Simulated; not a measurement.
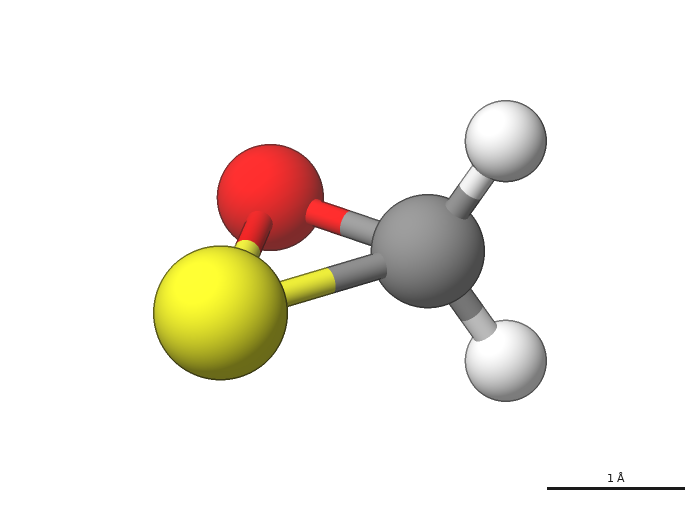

Ball-and-stick drawing of a structure. Every bond is drawn as one stick, whatever its order. Colours: carbon grey, oxygen red, sulfur yellow, hydrogen white.

**Give the formula.**

CH₂OS, 5 atoms: 1 carbon, 2 hydrogen, 1 oxygen and 1 sulfur.

**How many atoms are distinct by symmetry?**

4: 1 C, 1 O, 1 S, 2 H.

**What is the point group of this geometry?**

Cs.

The parts below concern this one geometry. Atoms keep their numbers from picture to picture. The geometry was computed by an optimisation with PBE0-D4/def2-TZVP. No frequency run is at hand to confirm it as a minimum.

**Geometry**

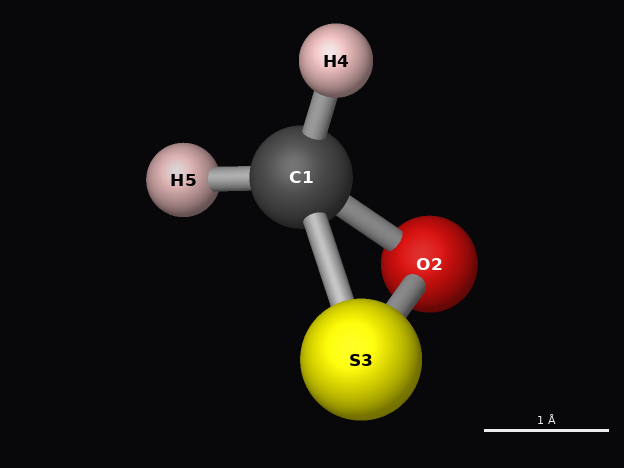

The atoms are numbered. No frequency run is at hand to confirm it as a minimum.

**Which bond is the longest?**

C1–S3, 1.760 Å.

**Dipole moment**

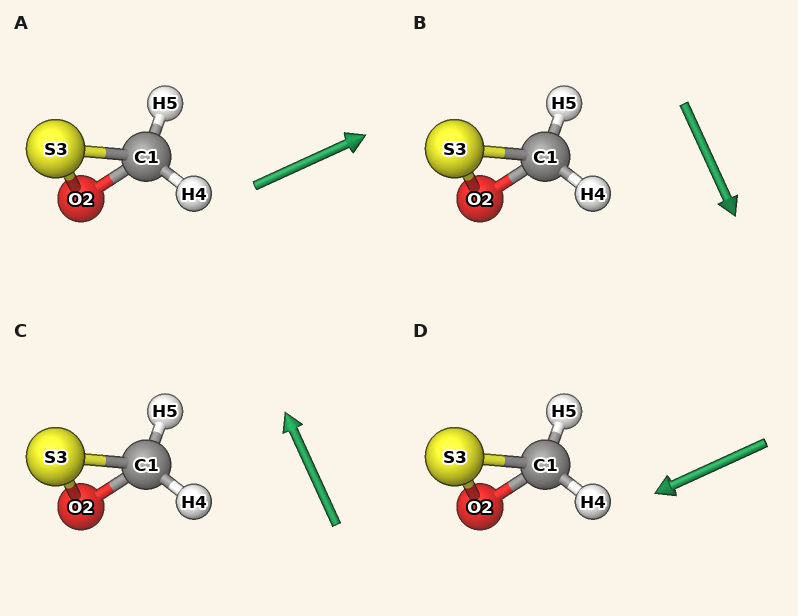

The same molecule four times, each with an arrow. No frequency run is at hand to confirm it as a minimum. Method: RKS PBE0-D4/def2-TZVP.

**Which arrow points along the dipole moment, from the negative to the positive end?**

A. The dipole moment is 1.94 D; it points from the side of O2 to the side of H4, H5 (the outermost atoms at the two ends).

**Electronic properties**

No frequency run is at hand to confirm it as a minimum. Properties computed with RKS PBE0-D4/def2-TZVPP.

Computed properties:

- HOMO energy (Kohn–Sham orbital): −6.68 eV
- LUMO energy (Kohn–Sham orbital): −1.54 eV
- HOMO–LUMO gap: 5.14 eV

**Charges**

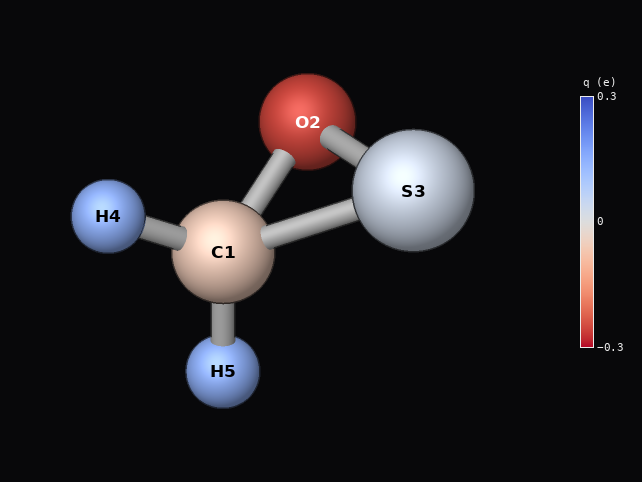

Atoms are coloured by their Mulliken charges. No frequency run is at hand to confirm it as a minimum. Properties computed with RKS PBE0-D4/def2-TZVP.

Give the Mulliken charges atom by atom.

```
atom  value (e)
  C1      −0.06
  O2      −0.25
  S3       0.03
  H4       0.14
  H5       0.14
```

Mulliken values depend strongly on the basis set and can even reverse the polarity of a bond.

Wall-clock times with 5 atoms in the input: PBE0-D4/def2-TZVPP, 0.95 s; PBE0-D4/def2-TZVP, 8.5 s. They ran on 2 threads of Arm Neoverse V2. Launch command: `dft run in.yaml --threads 2 --pin off --events-out ev --progress --plain --max-ram 4352MiB`. This isn't a like-for-like benchmark. The hosts were shared with other jobs. The program was a development build.
